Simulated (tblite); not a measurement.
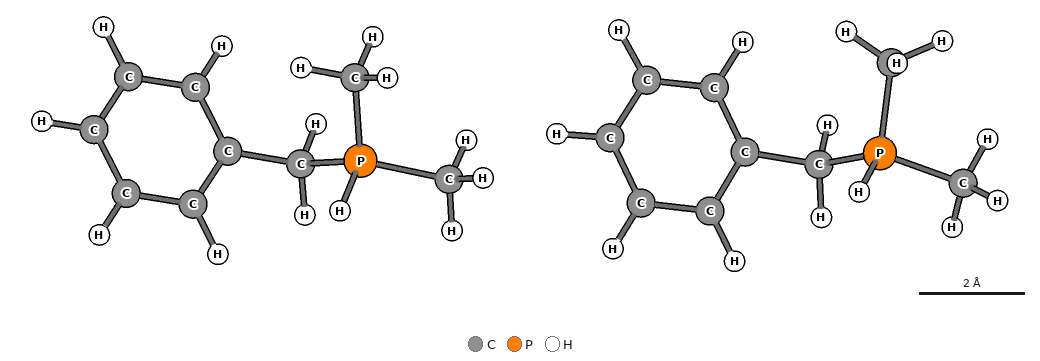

Two geometries of C₉H₁₄P (charge +1), drawn at one scale. One is the start of a relaxation, the other its converged end. A ball-and-stick model, seen face on.

Method: GFN2-xTB geometry optimisation, gas phase (tblite 0.8.0). 

Which geometry has the lower energy?

The left one is the relaxed one. After 142 geometry steps the energy has fallen by 10.2 kcal/mol. An H atom moves most after the best rigid fit: 1.16 Å. By element the largest moves are H 1.16 Å, C 0.48 Å, P 0.19 Å. Some distances before and after: C–H 1.128 → 1.091 Å, H–P 1.406 → 1.379 Å, C–H 1.101 → 1.079 Å, C–P 1.823 → 1.802 Å. Bond angles that change, for instance: C–C–H 104.0° → 111.4°, H–C–H 103.8° → 109.2°, C–P–C 107.1° → 112.4°. Groups turn about C–P by about 40°, C–P by about 25°.
